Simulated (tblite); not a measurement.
# C4H15BN2Si: frequency calculation

- system: C4H15BN2Si
- method: GFN2-xTB harmonic vibrations, gas phase (tblite 0.8.0)

It belongs to a series of runs on one base structure; here: H on B replaced by tBu.

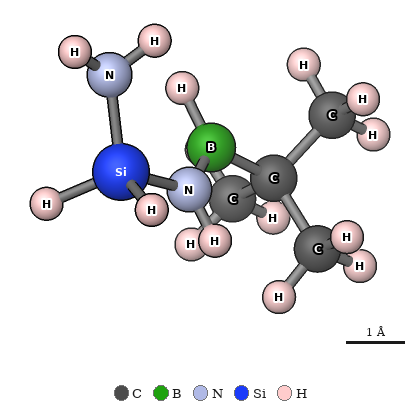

The structure (ball-and-stick view, seen at an oblique angle).

## Input
```
{"job": {"kind": "ir", "xc": "GFN2-xTB", "basis": "xTB"}, "charge": 0, "multiplicity": 1}
C     -1.733255     0.476759    -1.275722
C     -1.208590     0.262613     0.149977
C     -1.488373     1.539451     0.956549
C     -2.002434    -0.890130     0.787127
B      0.355952    -0.102845     0.221965
N      1.091775    -0.437752    -0.909910
Si     2.751728    -0.941543    -1.100748
N      3.631592    -0.299340     0.223628
H     -1.186728     1.277968    -1.771147
H     -1.635725    -0.431100    -1.869631
H     -2.788682     0.748739    -1.257566
H     -1.169789     1.418031     1.989050
H     -0.949894     2.384596     0.532198
H     -2.552902     1.774263     0.950490
H     -1.675952    -1.057390     1.810869
H     -1.852736    -1.813001     0.229763
H     -3.068617    -0.662334     0.797136
H      0.904367    -0.100623     1.257820
H      0.581471    -0.440214    -1.781140
H      2.880222    -2.399672    -1.025105
H      3.127546    -0.445029    -2.437746
H      4.628174    -0.421628     0.279089
H      3.356099     0.587167     0.612251
```

The first line tells a small driver script what to run in tblite; the rest is the geometry in Å.

Launched with:
```bash
OMP_NUM_THREADS=1 python <driver script> task.json out
```

## Log
```
mode    cm-1     km/mol
  1      19.9      0.48
  2      37.2      2.17
  3      88.8      1.15
  4     110.0      0.26
  5     177.8      4.38
  6     182.6      6.77
  7     203.4      0.17
  8     246.8      0.02
  9     256.7      0.56
 10     280.8      3.94
 11     290.1      0.90
 12     312.4      4.62
 13     381.3      0.54
 14     398.3      2.74
 15     431.7    173.43
 16     478.4     11.55
 17     548.2    107.33
 18     582.1     30.32
 19     668.6    163.68
 20     719.6    131.79
 21     759.3     13.17
 22     779.0     48.28
 23     799.9     60.62
 24     808.7     66.16
 25     845.9    346.09
 26     913.6     43.45
 27     934.9    201.97
 28     958.8      0.13
 29     966.2      2.14
 30     967.8      1.72
 31    1025.0      4.00
 32    1031.0     10.34
 33    1061.2      6.29
 34    1209.3      3.42
 35    1223.5     15.46
 36    1243.1      2.81
 37    1250.6     29.11
 38    1394.4    525.88
 39    1401.5     25.60
 40    1402.6      0.46
 41    1426.0     12.20
 42    1498.1      0.05
 43    1504.1      1.16
 44    1506.3      2.59
 45    1507.9     56.16
 46    1510.2      1.20
 47    1518.9      2.61
 48    1524.4      3.93
 49    2137.6    427.07
 50    2225.0    270.27
 51    2617.4    153.15
 52    2990.0      4.81
 53    2992.1      3.50
 54    2998.6    184.50
 55    3006.7     26.48
 56    3016.1     16.27
 57    3019.8     86.14
 58    3022.9     55.05
 59    3033.2     20.77
 60    3037.0     67.63
 61    3438.1      4.58
 62    3487.2      4.60
 63    3527.9      0.45
```

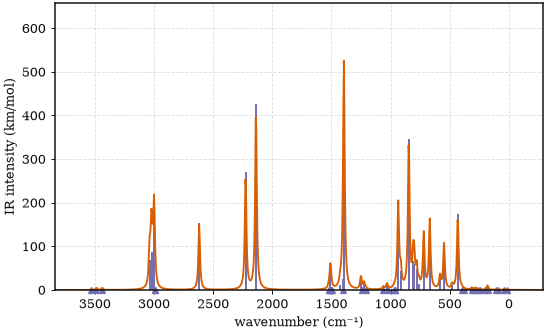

Harmonic infrared spectrum, unscaled: sticks (degenerate modes added up, dark ones marked on the axis) with a Lorentzian envelope of 16 cm⁻¹ full width, scaled to the tallest stick. 63 modes from 20 to 3528 cm⁻¹, none imaginary. The strongest line is at 1394 cm⁻¹ (526 km/mol).

## Summary

| quantity | value |
| --- | --- |
| outcome | converged |
| total energy | −682.8308 eV |
| zero-point energy | 119.9930 kcal/mol |
| hardware | 1 CPU thread, shared host |
| wall time | 1 s |
| peak memory | 0.18 GiB |

Hardware: one thread of Arm Neoverse V1. The machine was shared with other jobs.
